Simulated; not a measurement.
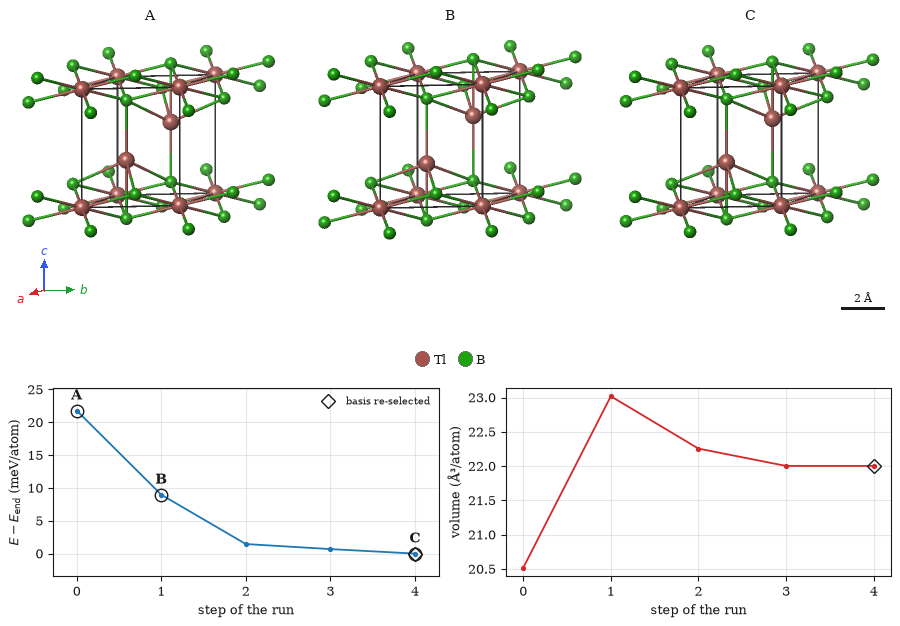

Frames of a relaxation of crystalline Tl3B2 (a generated structure, set up in P-3m1) (coarse preliminary run), marked on the history of the run. A ball-and-stick model of the cell of the calculation, seen slightly off an axis.

The calculation used DFT PBE, scalar-relativistic, plane waves, PAW. (plane-wave cutoff 420 eV; k-point mesh 6 × 6 × 4; occupations gaussian; smearing width 0.1 eV; no spin polarisation; cell and atoms relaxed; force threshold 0.04 eV/Å; at most 70 steps)

> What happens along the run?

The largest moves relative to the cell, 0.12 Å, are those of Tl atoms. B stays in place. The volume changes by +7.2 %, with a = b 4.613 → 4.745 Å (+2.9 %), c 5.567 → 5.642 Å (+1.3 %). Near-neighbour distances that change, for instance: B–Tl 2.817 → 2.975 Å, B–Tl 2.750 → 2.667 Å, B–Tl 2.767 → 2.842 Å, B–Tl 2.941 → 2.972 Å. The space group stays P-3m1 (No. 164). Over 3 accepted moves (4 points after the start) the energy falls by 21.8 meV per atom. Largest force component: 0.45 eV/Å at the start, 0.035 eV/Å at the end. Pressure: 2.97 GPa at the start and 0.11 GPa at the end. At 1 point the geometry stayed and the basis and grid were re-selected for the new cell (energy shift of 0.7 meV per atom at most each time). From step 0 to 1: Tl atoms move most (0.20 Å), volume +12.2 %, energy −12.8 meV per atom. From step 1 to 4: Tl atoms move most (0.08 Å), volume −4.4 %, energy −9.0 meV per atom.

```json
{"step": "0", "E − E(0), meV/atom": "0.00", "largest force component, eV/Å": "0.4522", "pressure, GPa": "2.97", "volume, Å³/atom": "20.516", "note": ""}
{"step": "1", "E − E(0), meV/atom": "-12.82", "largest force component, eV/Å": "0.2016", "pressure, GPa": "-1.19", "volume, Å³/atom": "23.018", "note": ""}
{"step": "2", "E − E(0), meV/atom": "-20.33", "largest force component, eV/Å": "0.0504", "pressure, GPa": "-0.35", "volume, Å³/atom": "22.255", "note": ""}
{"step": "3", "E − E(0), meV/atom": "-21.10", "largest force component, eV/Å": "0.0352", "pressure, GPa": "0.11", "volume, Å³/atom": "22.002", "note": ""}
{"step": "4", "E − E(0), meV/atom": "-21.79", "largest force component, eV/Å": "0.0351", "pressure, GPa": "0.11", "volume, Å³/atom": "22.002", "note": "same geometry, new basis"}
```

Run time: the PBE cell relaxation behind this (5 atoms in its input) took 17 s of wall time on one thread of Arm Neoverse V2, with a peak memory of 0.37 GiB. The command was `dft run input.yaml --threads 1 --pin off --max-ram 2560MiB --backend cpu --events-out ev --progress --plain --runs-dir out`. The host was shared with other jobs. The program was a development build.
